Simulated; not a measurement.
# ZrBiP3: what a guessed cell relaxes into, part 3 of 4

Where does this trial cell of ZrBiP3 go when cell and atoms are let free?

DFT PBE, scalar-relativistic, plane waves, PAW. The steps go on from the part before.

## Step 4: Spin check on a coarse mesh

input.yaml

```yaml
crystal:
  lattice:
    - [4.4230461504, 0.0, 0.0]
    - [0.0, 4.4230461504, 0.0]
    - [0.0, 0.0, 5.4410880213]
  atoms:
    - { symbol: Zr, position: [0.5, 0.5, 0.0], spin: 1.0 }
    - { symbol: Bi, position: [0.0, 0.0, 0.0] }
    - { symbol: P, position: [0.0, 0.5, 0.5] }
    - { symbol: P, position: [0.5, 0.0, 0.5] }
    - { symbol: P, position: [0.0, 0.0, 0.5] }
basis:
  ecutwfc: 420
kpoints:
  mp_grid: { grid: [4, 4, 4] }
hamiltonian:
  xc: pbe
scf:
  occupations: { method: gaussian, width: 0.1 }
  lower_state_search: "off"
output:
  forces: true
  stress: true
  eigenvalues: true
  populations: true
magnetization:
  spin_polarized: true
```

Run with:

```sh
$ dft run input.yaml --threads 1 --pin off --max-ram 2048MiB --backend cpu --events-out ev --progress --plain --runs-dir out
```

Log, cut to the lines that bear on the results:

```text
[...]
SCF converged after 15 iterations
Magnetization: 0.0000 μB (21.0000 up, 21.0000 down)
Absolute magnetization: 0.0000 μB (∫|ρ↑−ρ↓|, with the PAW one-centre terms)
Spin contamination: 0.0000 ħ² per cell (⟨S²⟩ above its minimum at these occupations)
[...]
       -0.000000      -0.009202       0.000000
        0.000000       0.000000      -0.017199
  P = ⅓ Tr σ = -0.0119 GPa (-0.119 kbar)
--- Band table (eV; the first three rows and the last of 36) ---
[... band rows left out ...]
[...]
--- Löwdin populations: 5 sites ---
  site symbol       q [e]    m [muB]
     0     Zr     11.3870     0.0000
     1     Bi     15.0498    -0.0000
     2      P      5.1911    -0.0000
     3      P      5.1911    -0.0000
     4      P      4.7327    -0.0000
  spilling = 0.010673 (of n_electrons = 42.000000)
```

Wall time 9.9 s (1 thread of Arm Neoverse V2, shared host); peak memory 0.41 GiB.

Per atom:

```tsv
atom	Löwdin electrons
Zr1	11.39
Bi2	15.05
P3	5.19
P4	5.19
P5	4.73
```

The Löwdin counts miss 0.45 of the 42 electrons, which the atomic orbitals do not span, so they are no charges.

The same cell is solved with trial moments on Zr. The largest site moment that stays is 0.00 μB and the cell's total 0.00 μB. The workflow keeps spin only above 0.25 μB on a site, so the next run goes without spin.

## Step 5: Final relaxation

The end of the coarse run is made exact in the group found at a tolerance of 0.06 Å and reduced to its primitive cell.

input.yaml

```yaml
crystal:
  lattice:
    - [4.4230461504, 0.0, 0.0]
    - [0.0, 4.4230461504, 0.0]
    - [0.0, 0.0, 5.4410880213]
  atoms:
    - { symbol: Zr, position: [0.5, 0.5, 0.0] }
    - { symbol: Bi, position: [0.0, 0.0, 0.0] }
    - { symbol: P, position: [0.0, 0.5, 0.5] }
    - { symbol: P, position: [0.5, 0.0, 0.5] }
    - { symbol: P, position: [0.0, 0.0, 0.5] }
basis:
  ecutwfc: 420
kpoints:
  mp_grid: { grid: [8, 8, 8] }
hamiltonian:
  xc: pbe
scf:
  occupations: { method: gaussian, width: 0.1 }
output:
  forces: true
  stress: true
  eigenvalues: true
  write_density: true
  write_potential: true
  elf: true
  volumetric_format: npy
relax:
  adjacent_minimum: "off"
  f_tol: 0.01
  max_steps: 80
  cell: { stress_tol: 0.05 }
```

Run with:

```sh
$ dft run input.yaml --threads 1 --pin off --max-ram 2048MiB --backend cpu --events-out ev --progress --plain --runs-dir out
```

Log:

```text
Warning: RAYON_NUM_THREADS=1 ignored (pool sized by the plan → 1); use --threads N
[... 10 set-up lines as earlier in the session ...]
Crystal: 5 atoms, lattice volume = 106.446 Å³
Basis set: ecut = 420 eV, 2075 PW (Γ), exchange–correlation on 60×60×80 points (8 copies of the dense FFT grid, shifted against one another)
Bands: 26, of which v1, the nominal top of the filled ones, is band 21 counted from 1 (20 counted from 0)
[... 1 set-up line as earlier in the session ...]
Space group: P4/mmm (ITA 123), of the structure as read, at distance tolerance 4.7e-5 Å
k-points: 75 of 512
[... 10 set-up lines as earlier in the session ...]
SCF iter   1: F=—  HF=-18844.729901 eV  |F-HF|=—  |Δ(HF+E_count)|=         —  Δρ=4.76e-3  dr2=7.68e-2  ethr=1.77e-3  ⟨swp⟩=8.3  Hψ=10910  notcnv=0
preconditioner: auto → Kerker (q_TF=auto, 2.337 Å⁻¹)  [metal: Δε(μ)=0.004 eV  Ē_g=6.664 eV  σ=0.100 eV  W_gap=0.02  n_scr=28 (ndim 8)  ℏωp=17.6 eV  f_vac=0.000  D(μ)=3.73/eV (n_scr^D=28)]
SCF iter   2: F=—  HF=-18844.720502 eV  |F-HF|=—  |Δ(HF+E_count)|=   9.40e-3  Δρ=2.92e-3  dr2=3.26e-2  ethr=1.83e-4  ⟨swp⟩=1.9  Hψ=3011  notcnv=0  defer=5
SCF iter   3: F=—  HF=-18844.714749 eV  |F-HF|=—  |Δ(HF+E_count)|=   5.75e-3  Δρ=5.88e-4  dr2=6.63e-4  ethr=7.77e-5  ⟨swp⟩=2.1  Hψ=2445  notcnv=0  defer=5
SCF iter   4: F=—  HF=-18844.714629 eV  |F-HF|=—  |Δ(HF+E_count)|=   1.20e-4  Δρ=1.74e-4  dr2=1.20e-4  ethr=1.58e-6  ⟨swp⟩=2.7  Hψ=2806  notcnv=0  defer=5
SCF iter   5: F=—  HF=-18844.714611 eV  |F-HF|=—  |Δ(HF+E_count)|=   1.87e-5  Δρ=5.46e-5  dr2=6.17e-6  ethr=2.87e-7  ⟨swp⟩=2.1  Hψ=2591  notcnv=0  defer=5
SCF iter   6: F=—  HF=-18844.714618 eV  |F-HF|=—  |Δ(HF+E_count)|=   7.66e-6  Δρ=1.38e-5  dr2=2.81e-7  ethr=1.47e-8  ⟨swp⟩=2.2  Hψ=2895  notcnv=0  defer=5
SCF iter   7: F=-18844.714618 eV  HF=-18844.714618 eV  |F-HF|=1.21e-9  |Δ(HF+E_count)|=   2.77e-8  Δρ=3.02e-6  dr2=1.37e-8  ethr=2.38e-10  ⟨swp⟩=15.0  Hψ=16652  notcnv=0
SCF 1 converged in 7 iterations: F = -18844.714618 eV  dr2 = 1.37e-8
relax step   1: F+E_penalty+E_count = -18844.71461843 eV  Δ(F+E_penalty+E_count) = +0.000e0 eV  max|allowed force component| = 6.559e-29 eV/Å  Δτ_max = 0.0000 Å  P = +1.114 GPa  Ω = 106.446 Å³  (7 SCF iters, dr2 threshold 1.00e-7 eV, accepted)
Crystal: 5 atoms, lattice volume = 105.432 Å³
Basis set: ecut = 420 eV, 2089 PW (Γ), exchange–correlation on 60×60×80 points (8 copies of the dense FFT grid, shifted against one another)
[... 2 set-up lines as earlier in the session ...]
iter 1 solved again at ethr=6.03e-5 eV; its pass at ethr=3.10e-3 eV (dr2=2.53e-2 eV) is discarded
SCF iter   1: F=—  HF=-18844.797437 eV  |F-HF|=—  |Δ(HF+E_count)|=         —  Δρ=3.56e-3  dr2=2.56e-2  ethr=6.03e-5  ⟨swp⟩=1.9  Hψ=13287  notcnv=0
preconditioner: auto → Kerker (q_TF=auto, 2.340 Å⁻¹)  [metal: Δε(μ)=0.039 eV  Ē_g=6.668 eV  σ=0.100 eV  W_gap=0.22  n_scr=26 (ndim 8)  ℏωp=17.7 eV  f_vac=0.000  D(μ)=3.51/eV (n_scr^D=28)]
SCF iter   2: F=—  HF=-18844.794109 eV  |F-HF|=—  |Δ(HF+E_count)|=   3.33e-3  Δρ=2.00e-3  dr2=8.48e-3  ethr=6.03e-5  ⟨swp⟩=1.3  Hψ=1984  notcnv=0
SCF iter   3: F=—  HF=-18844.792385 eV  |F-HF|=—  |Δ(HF+E_count)|=   1.72e-3  Δρ=2.87e-4  dr2=1.99e-4  ethr=2.02e-5  ⟨swp⟩=2.0  Hψ=2472  notcnv=0
SCF iter   4: F=—  HF=-18844.792410 eV  |F-HF|=—  |Δ(HF+E_count)|=   2.51e-5  Δρ=6.20e-5  dr2=1.05e-5  ethr=4.73e-7  ⟨swp⟩=2.3  Hψ=2904  notcnv=0
SCF iter   5: F=—  HF=-18844.792409 eV  |F-HF|=—  |Δ(HF+E_count)|=   1.36e-6  Δρ=1.91e-5  dr2=6.87e-7  ethr=2.50e-8  ⟨swp⟩=2.2  Hψ=2833  notcnv=0
SCF iter   6: F=-18844.792409 eV  HF=-18844.792409 eV  |F-HF|=9.17e-9  |Δ(HF+E_count)|=   3.14e-8  Δρ=5.67e-6  dr2=5.47e-8  ethr=1.19e-9  ⟨swp⟩=13.9  Hψ=16651  notcnv=0
SCF 2 converged in 6 iterations: F = -18844.792409 eV  dr2 = 5.47e-8
relax step   2: F+E_penalty+E_count = -18844.79240884 eV  Δ(F+E_penalty+E_count) = -7.779e-2 eV  max|allowed force component| = 2.939e-30 eV/Å  Δτ_max = 0.0000 Å  P = +1.415 GPa  Ω = 105.432 Å³  energy of the carried Pulay correction = +1.679e-4 eV  (6 SCF iters, dr2 threshold 5.00e-7 eV, accepted)
Crystal: 5 atoms, lattice volume = 107.818 Å³
Basis set: ecut = 420 eV, 2145 PW (Γ), exchange–correlation on 60×60×80 points (8 copies of the dense FFT grid, shifted against one another)
iter 1 solved again at ethr=2.20e-5 eV; its pass at ethr=3.10e-3 eV (dr2=9.25e-3 eV) is discarded
SCF iter   1: F=—  HF=-18844.803382 eV  |F-HF|=—  |Δ(HF+E_count)|=         —  Δρ=2.00e-3  dr2=9.36e-3  ethr=2.20e-5  ⟨swp⟩=1.9  Hψ=12133  notcnv=0
preconditioner: auto → Kerker (q_TF=auto, 2.332 Å⁻¹)  [metal: Δε(μ)=0.009 eV  Ē_g=6.562 eV  σ=0.100 eV  W_gap=0.05  n_scr=26 (ndim 8)  ℏωp=17.5 eV  f_vac=0.000  D(μ)=3.68/eV (n_scr^D=28)]
SCF iter   2: F=—  HF=-18844.802179 eV  |F-HF|=—  |Δ(HF+E_count)|=   1.20e-3  Δρ=1.08e-3  dr2=2.64e-3  ethr=2.20e-5  ⟨swp⟩=1.4  Hψ=1999  notcnv=0
SCF iter   3: F=—  HF=-18844.801664 eV  |F-HF|=—  |Δ(HF+E_count)|=   5.15e-4  Δρ=1.40e-4  dr2=3.72e-5  ethr=6.28e-6  ⟨swp⟩=2.1  Hψ=2386  notcnv=0
SCF iter   4: F=—  HF=-18844.801727 eV  |F-HF|=—  |Δ(HF+E_count)|=   6.31e-5  Δρ=3.97e-5  dr2=4.40e-6  ethr=8.85e-8  ⟨swp⟩=2.3  Hψ=2913  notcnv=0
iter 5 did not close the SCF: its close was put off for the readings that it lacked (scf_convergence_deferred on its scf_iter line)
SCF iter   5: F=-18844.801727 eV  HF=-18844.801727 eV  |F-HF|=1.32e-7  |Δ(HF+E_count)|=   5.29e-7  Δρ=1.18e-5  dr2=2.97e-7  ethr=1.05e-8  ⟨swp⟩=2.3  Hψ=2661  notcnv=0
SCF iter   6: F=-18844.801727 eV  HF=-18844.801727 eV  |F-HF|=2.51e-10  |Δ(HF+E_count)|=   2.74e-8  Δρ=3.32e-6  dr2=1.66e-8  ethr=7.07e-10  ⟨swp⟩=10.8  Hψ=16517  notcnv=0
SCF 3 converged in 6 iterations: F = -18844.801727 eV  dr2 = 1.66e-8
relax step   3: F+E_penalty+E_count = -18844.80172675 eV  Δ(F+E_penalty+E_count) = -9.318e-3 eV  max|allowed force component| = 2.613e-30 eV/Å  Δτ_max = 0.0000 Å  P = -0.452 GPa  Ω = 107.818 Å³  energy of the carried Pulay correction = -2.411e-4 eV  (6 SCF iters, dr2 threshold 5.00e-7 eV, accepted)
Crystal: 5 atoms, lattice volume = 107.191 Å³
Basis set: ecut = 420 eV, 2129 PW (Γ), exchange–correlation on 60×60×80 points (8 copies of the dense FFT grid, shifted against one another)
iter 1 solved again at ethr=5.59e-7 eV; its pass at ethr=3.10e-3 eV (dr2=2.35e-4 eV) is discarded
SCF iter   1: F=—  HF=-18844.802718 eV  |F-HF|=—  |Δ(HF+E_count)|=         —  Δρ=3.11e-4  dr2=2.54e-4  ethr=5.59e-7  ⟨swp⟩=3.0  Hψ=11762  notcnv=0
preconditioner: auto → Kerker (q_TF=auto, 2.334 Å⁻¹)  [metal: Δε(μ)=0.004 eV  Ē_g=6.569 eV  σ=0.100 eV  W_gap=0.02  n_scr=26 (ndim 8)  ℏωp=17.6 eV  f_vac=0.000  D(μ)=3.67/eV (n_scr^D=28)]
SCF iter   2: F=—  HF=-18844.802757 eV  |F-HF|=—  |Δ(HF+E_count)|=   3.89e-5  Δρ=1.69e-4  dr2=7.03e-5  ethr=5.59e-7  ⟨swp⟩=1.6  Hψ=2030  notcnv=0
SCF iter   3: F=—  HF=-18844.802744 eV  |F-HF|=—  |Δ(HF+E_count)|=   1.28e-5  Δρ=2.34e-5  dr2=7.94e-7  ethr=1.67e-7  ⟨swp⟩=2.0  Hψ=2379  notcnv=0
iter 4 did not close the SCF: its close was put off for the readings that it lacked (scf_convergence_deferred on its scf_iter line)
SCF iter   4: F=-18844.802744 eV  HF=-18844.802744 eV  |F-HF|=5.18e-9  |Δ(HF+E_count)|=   7.15e-8  Δρ=3.80e-6  dr2=2.03e-8  ethr=1.89e-9  ⟨swp⟩=3.1  Hψ=3676  notcnv=0
iter 5 did not close the SCF: its close was put off for the readings that it lacked (scf_convergence_deferred on its scf_iter line)
SCF iter   5: F=-18844.802744 eV  HF=-18844.802744 eV  |F-HF|=2.80e-10  |Δ(HF+E_count)|=   1.85e-9  Δρ=9.82e-7  dr2=8.89e-10  ethr=4.83e-11  ⟨swp⟩=2.2  Hψ=2950  notcnv=0
SCF iter   6: F=-18844.802744 eV  HF=-18844.802744 eV  |F-HF|=3.64e-12  |Δ(HF+E_count)|=  3.82e-10  Δρ=1.98e-7  dr2=6.04e-11  ethr=2.12e-12  ⟨swp⟩=8.5  Hψ=13624  notcnv=0
SCF 4 converged in 6 iterations: F = -18844.802744 eV  dr2 = 6.04e-11
relax step   4: F+E_penalty+E_count = -18844.80274396 eV  Δ(F+E_penalty+E_count) = -1.017e-3 eV  max|allowed force component| = 5.064e-29 eV/Å  Δτ_max = 0.0000 Å  P = -0.000 GPa  Ω = 107.191 Å³  energy of the carried Pulay correction = -1.351e-4 eV  (6 SCF iters, dr2 threshold 5.00e-7 eV, accepted)
Basis set: ecut = 420 eV, 2129 PW (Γ), exchange–correlation on 64×64×72 points (8 copies of the dense FFT grid, shifted against one another)
[... 1 set-up line as earlier in the session ...]
iter 1 solved again at ethr=6.20e-8 eV; its pass at ethr=3.10e-3 eV (dr2=2.61e-5 eV) is discarded
SCF iter   1: F=—  HF=-18844.802974 eV  |F-HF|=—  |Δ(HF+E_count)|=         —  Δρ=1.27e-4  dr2=5.46e-7  ethr=6.20e-8  ⟨swp⟩=5.2  Hψ=17980  notcnv=0
preconditioner: auto → Kerker (q_TF=auto, 2.334 Å⁻¹)  [metal: Δε(μ)=0.002 eV  Ē_g=6.575 eV  σ=0.100 eV  W_gap=0.01  n_scr=26 (ndim 8)  ℏωp=17.6 eV  f_vac=0.000  D(μ)=3.66/eV (n_scr^D=28)]
SCF iter   2: F=—  HF=-18844.802990 eV  |F-HF|=—  |Δ(HF+E_count)|=   1.61e-5  Δρ=6.46e-5  dr2=1.46e-7  ethr=1.30e-9  ⟨swp⟩=2.3  Hψ=2810  notcnv=0
SCF iter   3: F=—  HF=-18844.803012 eV  |F-HF|=—  |Δ(HF+E_count)|=   2.14e-5  Δρ=8.91e-7  dr2=3.19e-10  ethr=3.48e-10  ⟨swp⟩=2.7  Hψ=3497  notcnv=0
iter 4 did not close the SCF: its close was put off for the readings that it lacked (scf_convergence_deferred on its scf_iter line)
SCF iter   4: F=-18844.803012 eV  HF=-18844.803012 eV  |F-HF|=1.75e-10  |Δ(HF+E_count)|=  9.75e-10  Δρ=2.58e-7  dr2=1.81e-11  ethr=1.00e-12  ⟨swp⟩=2.8  Hψ=3712  notcnv=0
iter 5 did not close the SCF: its close was put off for the readings that it lacked (scf_convergence_deferred on its scf_iter line)
SCF iter   5: F=-18844.803012 eV  HF=-18844.803012 eV  |F-HF|=3.64e-12  |Δ(HF+E_count)|=  1.38e-10  Δρ=2.82e-8  dr2=1.32e-12  ethr=1.00e-12  ⟨swp⟩=1.0  Hψ=1951  notcnv=0
iter 6 did not close the SCF: its close was put off for the readings that it lacked (scf_convergence_deferred on its scf_iter line)
SCF iter   6: F=-18844.803012 eV  HF=-18844.803012 eV  |F-HF|=7.28e-12  |Δ(HF+E_count)|=    0.00e0  Δρ=6.64e-9  dr2=8.94e-14  ethr=1.00e-12  ⟨swp⟩=1.1  Hψ=1955  notcnv=0
iter 7 did not close the SCF: its close was put off for the readings that it lacked (scf_convergence_deferred on its scf_iter line)
SCF iter   7: F=-18844.803012 eV  HF=-18844.803012 eV  |F-HF|=3.64e-12  |Δ(HF+E_count)|=    0.00e0  Δρ=1.40e-9  dr2=3.96e-15  ethr=1.00e-12  ⟨swp⟩=1.1  Hψ=1957  notcnv=0
SCF iter   8: F=-18844.803012 eV  HF=-18844.803012 eV  |F-HF|=7.28e-12  |Δ(HF+E_count)|=  3.64e-12  Δρ=6.09e-10  dr2=7.15e-16  ethr=1.00e-12  ⟨swp⟩=6.1  Hψ=9214  notcnv=0
SCF 5 converged in 8 iterations: F = -18844.803012 eV  dr2 = 7.15e-16
relax step   5: F+E_penalty+E_count = -18844.80301164 eV  Δ(F+E_penalty+E_count) = -2.677e-4 eV  max|allowed force component| = 5.206e-29 eV/Å  Δτ_max = 0.0000 Å  P = +0.004 GPa  Ω = 107.191 Å³  stress off target by 2.79e-2 GPa  SCF on the basis re-selected at this cell (its energy is not comparable with the rows above)  (8 SCF iters)
basis re-selected at this cell: Δ(F+E_penalty+E_count) = -2.677e-4 eV, ΔP = +0.004 GPa vs the last step (what re-selecting the basis moved, of the pressure what is left beyond the Pulay correction that the steps carried, after the strain that the cell walked since its last selection, with what the two solves' SCF thresholds leave and, on support functions, any second-order correction that the steps lacked; it is no measure of the basis error at this ecutwfc). The dense FFT grid was sized anew with the basis: this SCF ran on 32×32×36 points, the steps before it on 30×30×40, so part of this shift can come from that change (see relax.cell in the input reference). This SCF's stress stands 2.79e-2 GPa from its target on what of the cell is left free (relax.cell.stress_tol is 5.00e-2 GPa) and its largest allowed force component is 5.21e-29 eV/Å (relax.f_tol is 1.00e-2 eV/Å): within both
SCF converged after 8 iterations
Free energy (F): -18844.803012 eV
Harris-Foulkes:  -18844.803012 eV  (|F-HF|=7.28e-12)
Internal energy: -18844.784710 eV  (E = F + TS)
E sigma→0 (E₀):  -18844.793861 eV
Entropy (-TS):   -0.018302 eV (-3.660 meV/atom)
Fermi energy:    10.492034 eV
--- Per-component energies (eV) ---
  E_band       = -182.416574
  E_kinetic    = 843.817376
  E_local      = -2491.211552  (includes V_loc(G=0)·N_el)
  E_nonlocal   = 741.642193
  E_hartree    = 814.087657
  E_xc         = -495.414859
  E_vxc        = -515.232593  (∫ρ·V_xc dr)
  E_paw        = -15325.796119  (= ΣΔE_a)
  E_vpaw       = -389.606902  (= ΣTr[D̂ρ^β])
  E_aug_tail   = -0.000411  (compensation charges beyond the density's cutoff)
  E_ewald      = -2931.908995
  E_smearing   = -0.018302  (= −TS)
  E_closure    = 0.000000  (closes the sum)
  Σ components = -18844.803012   (vs F -18844.803012, Δ=0.00e0)
--- Forces (eV/Å), atoms counted from 1 ---
  atom   1  Zr     0.00000000     0.00000000     0.00000000
  atom   2  Bi    -0.00000000    -0.00000000     0.00000000
  atom   3  P     -0.00000000     0.00000000     0.00000000
  atom   4  P     -0.00000000    -0.00000000     0.00000000
  atom   5  P     -0.00000000    -0.00000000     0.00000000
  max |Σ_I F_I| component: 5.52e-29 eV/Å
--- Stress (GPa, compression-positive) ---
       -0.008087       0.000000       0.000000
        0.000000      -0.008087      -0.000000
        0.000000      -0.000000       0.027859
  P = ⅓ Tr σ = 0.0039 GPa (0.039 kbar)
--- Band table (eV; the first three rows and the last of 75) ---
  k-point 0: bands = ["-39.6733", "-17.6214", "-17.6214", "-17.6108", "-12.2131", "-12.0849", "-12.0849", "-12.0522", "-12.0145", "-4.3259", "0.3736", "1.7358", "3.7006", "3.7006", "3.9494", "4.8378", "10.0272", "10.1311", "10.4930", "10.4930", "10.7938", "10.7938", "10.8790", "10.8790", "10.8850", "10.8904"]
  k-point 1: bands = ["-39.6733", "-17.6214", "-17.6214", "-17.6111", "-12.2106", "-12.0851", "-12.0851", "-12.0522", "-12.0145", "-4.2794", "0.0649", "1.7432", "3.7219", "3.7219", "4.1908", "5.1078", "9.3819", "10.2773", "10.2773", "10.3935", "10.3935", "10.5540", "10.8663", "10.8999", "11.3399", "11.4497"]
  k-point 2: bands = ["-39.6733", "-17.6213", "-17.6213", "-17.6118", "-12.2046", "-12.0856", "-12.0856", "-12.0522", "-12.0144", "-4.1542", "-0.5452", "1.7613", "3.7748", "3.7748", "4.4529", "6.0273", "8.8410", "9.8212", "9.8212", "10.0222", "10.1729", "10.1729", "10.9369", "11.4217", "11.6413", "12.0628"]
  k-point 74: bands = ["-39.6726", "-17.6335", "-17.6335", "-17.6101", "-12.1918", "-12.0902", "-12.0902", "-12.0538", "-11.9964", "-2.2172", "-0.7395", "-0.4532", "-0.4532", "6.1055", "6.3189", "6.3189", "9.9099", "10.1290", "10.7597", "10.8630", "10.8630", "10.9245", "11.6070", "11.7897", "12.2215", "12.2215"]
--- Relaxed structure (4 steps of the walk, 4 accepted, 1 SCFs on fresh bases) ---
  F+E_penalty+E_count = -18844.80301164 eV   max|allowed force component| = 5.206e-29 eV/Å   (the final SCF, on the basis selected at the relaxed cell)
  cell:  # Å, volume = 107.1910 Å³
    - [4.513987236530825, -2.471468560696245e-34, 1.437945344405088e-33]
    - [5.616974001582374e-34, 4.513987236530825, 1.0110553202848276e-33]
    - [1.8794708681188532e-33, 1.2437674862551236e-33, 5.260631010297581]
  atoms:
    - { symbol: Zr, position: [0.49999999999999994, 0.49999999999999994, 1.9288079007466855e-36] }
    - { symbol: Bi, position: [5.8364144605454495e-33, 1.6349911351489553e-35, 1.3757447033999389e-36] }
    - { symbol: P, position: [-1.6118843943728838e-33, 0.49999999999999994, 0.5000000000000001] }
    - { symbol: P, position: [0.49999999999999994, -4.5073877848059364e-36, 0.5000000000000001] }
    - { symbol: P, position: [-1.9418060450838583e-33, -6.612252835257805e-36, 0.5000000000000001] }
```

Wall time 59 s (1 thread of Arm Neoverse V2, shared host); peak memory 0.49 GiB.

Step by step:

| step | energy from step 1 (eV/cell) | largest force component (eV/Å) | pressure (GPa) | volume (Å³) |
| --- | --- | --- | --- | --- |
| 1 | 0.0000 | 0.0000 | 1.11 | 106.45 |
| 2 | -0.0778 | 0.0000 | 1.41 | 105.43 |
| 3 | -0.0871 | 0.0000 | -0.45 | 107.82 |
| 4 | -0.0881 | 0.0000 | 0.00 | 107.19 |
| 5 | -0.0884 | 0.0000 | 0.00 | 107.19 |

Step 1 is the start. Step 5 repeats the geometry before it on a plane-wave basis chosen anew for that cell, so its energy need not be comparable with the rows above.

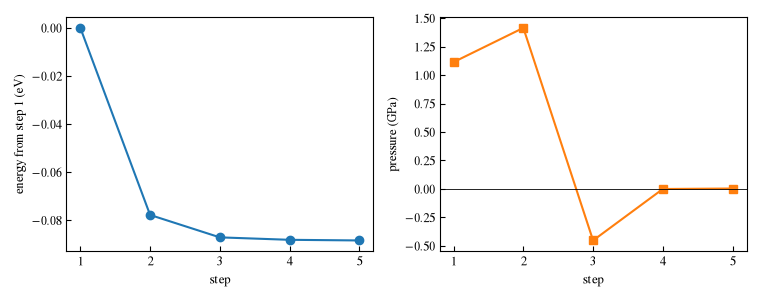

Energy and pressure along the relaxation.

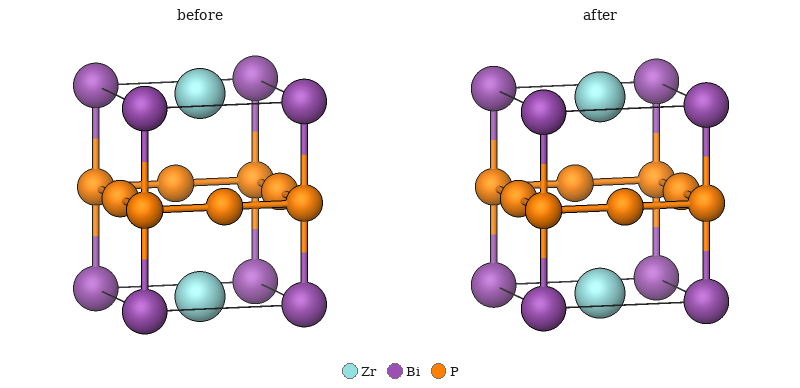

Before and after, at one scale.

|  | before | after | change |
| --- | --- | --- | --- |
| a (Å) | 4.423 | 4.514 | +2.1 % |
| b (Å) | 4.423 | 4.514 | +2.1 % |
| c (Å) | 5.441 | 5.261 | -3.3 % |
| volume (Å³/atom) | 21.29 | 21.44 | +0.7 % |
| shortest distance (Å) | 2.212 | 2.257 | +2.1 % |
| space group (0.01 Å) | P4/mmm | P4/mmm | same |

Forces and stress were held to the start's 16 operations: a distortion of lower symmetry was not tested.

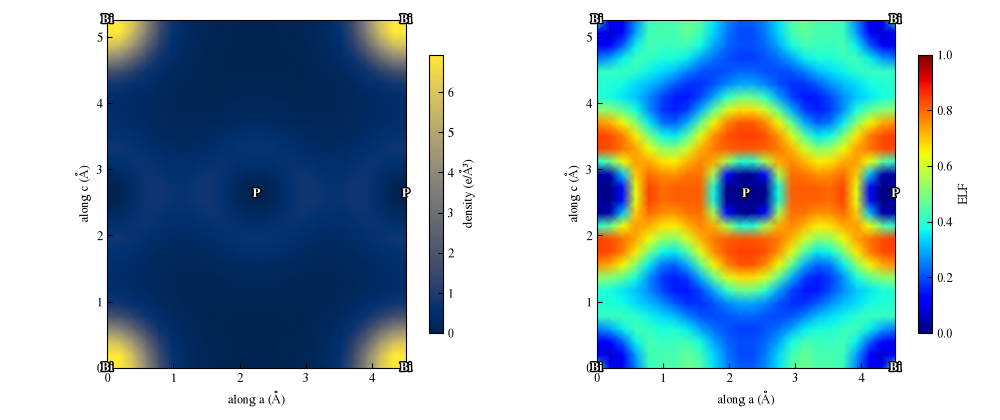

Density (left) and ELF (right) in a lattice plane of the grid's cell (edges 4.51 and 5.26 Å, at 0.000 of the third edge), which holds Bi and P. Only atoms in the plane are labelled; the density scale stops at 6.94 e/Å³. Both are smooth fields of the valence electrons: close to the nuclei they are not physical.

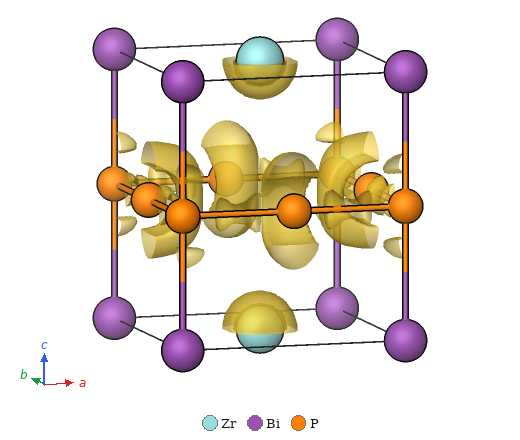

Surface of ELF = 0.78, drawn in one cell.

The highest ELF values outside the cores: 0.86 beside P, off the lines to its neighbours, 0.9 Å from P; 0.84 in the shell around P, 0.7 Å from P; 0.84 on the P–P line, 0.8 Å from P.

[end of part 3 of 4]
